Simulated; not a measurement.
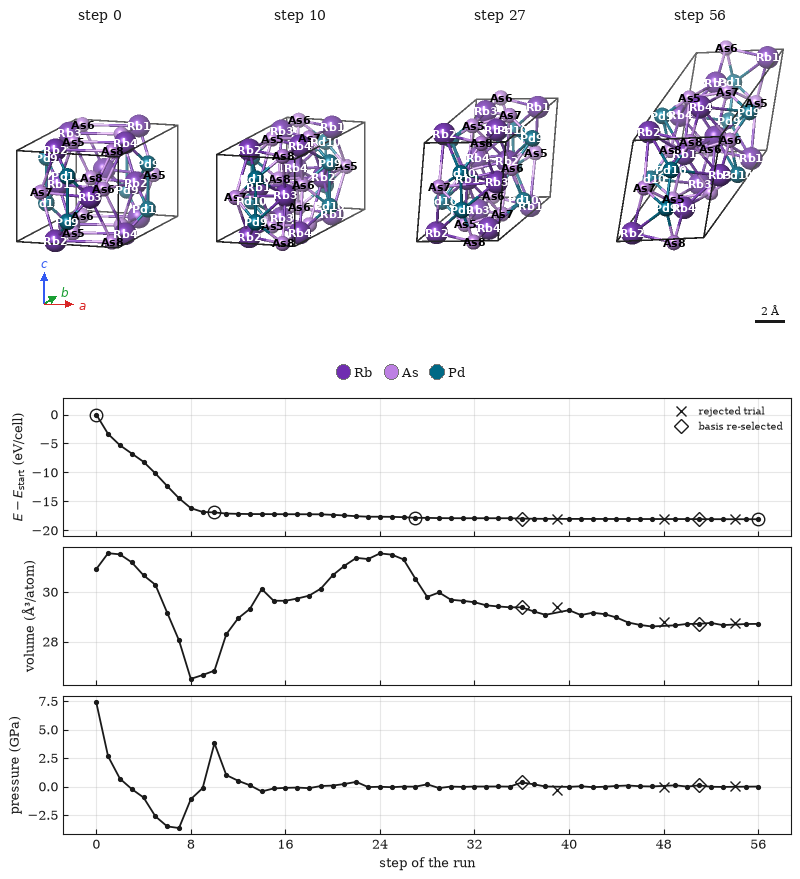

Frames of a relaxation of crystalline Rb2As2Pd (built on the Sr2I2O-15 type type), marked on the history of the run. A ball-and-stick model of the larger cell on standard axes (2 times the calculation's cell), seen slightly off an axis.

The calculation used DFT, PBEsol, plane waves, PAW. Set-up: plane-wave cutoff 420 eV; k-point mesh 4 × 4 × 4; occupations fermi dirac; smearing width 0.03 eV; no spin polarisation; cell and atoms relaxed; force threshold 0.01 eV/Å; at most 120 steps.

Describe the path.

The run was cut off at its time limit before the relaxation converged, so the last structure is only a point on the way. The energy falls by 18.061 eV per cell of the calculation in 51 accepted moves (56 points after the start). The largest force component goes from 3.7 to 0.014 eV/Å. The pressure goes from 7.39 to 0.00 GPa. The line search rejected the trial steps at points 39, 48, 54 of the run. The SCF was repeated twice at an unchanged geometry on a basis and grid sized afresh for the cell, which shifted the energy by 63.1 meV per cell of the calculation at most. The largest moves relative to the cell, 2.55 Å, are those of Rb3 and Rb4. Rb4 goes along [−3 −2 1]. By element the largest moves are Rb 2.55 Å, As 2.23 Å, Pd 0.45 Å. The drawn cell changes as follows: a 7.449 → 6.463 Å (−13.2 %), b 12.895 → 14.678 Å (+13.8 %), c 6.437 → 7.136 Å (+10.9 %), α 89.8° → 60.1°, β 90.0° → 79.8°; the volume changes by −7.1 %. Near-neighbour distances that change, for instance: Rb3–Rb4 3.432 → 8.476 Å, As6–As8 6.513 → 2.484 Å, Rb3–As7 7.912 → 4.335 Å, Rb3–As5 6.879 → 3.583 Å. New bonds form: As5–Pd10 (3.64 → 2.46 Å), As5–Pd9 (3.63 → 2.48 Å), As6–Pd10 (3.63 → 2.57 Å), As6–Pd9 (3.63 → 2.52 Å). Bonds break: Rb1–As7 (3.36 → 5.31 Å), Rb2–As5 (3.36 → 5.31 Å), Rb3–As7 (3.97 → 5.43 Å), Rb3–As8 (3.57 → 5.87 Å). Bond angles that change, for instance: Rb1–As8–Rb2 55.1° → 137.0°, As5–Rb4–As8 80.2° → 137.1°, Rb1–As5–Rb3 69.5° → 125.7°. The space group stays P-1 (No. 2). Cost: 5.7 min on 4 threads of Intel(R) Xeon(R) 6975P-C (Granite Rapids), with other jobs on the host, peak memory 1.4 GiB. From step 0 to 10: As atoms move most (1.58 Å), volume −13.2 %, energy −16.889 eV per cell of the calculation. From step 10 to 27: As atoms move most (1.05 Å), volume +13.8 %, energy −0.937 eV per cell of the calculation. From step 27 to 56: Rb atoms move most (0.99 Å), volume −5.9 %, energy −0.236 eV per cell of the calculation.
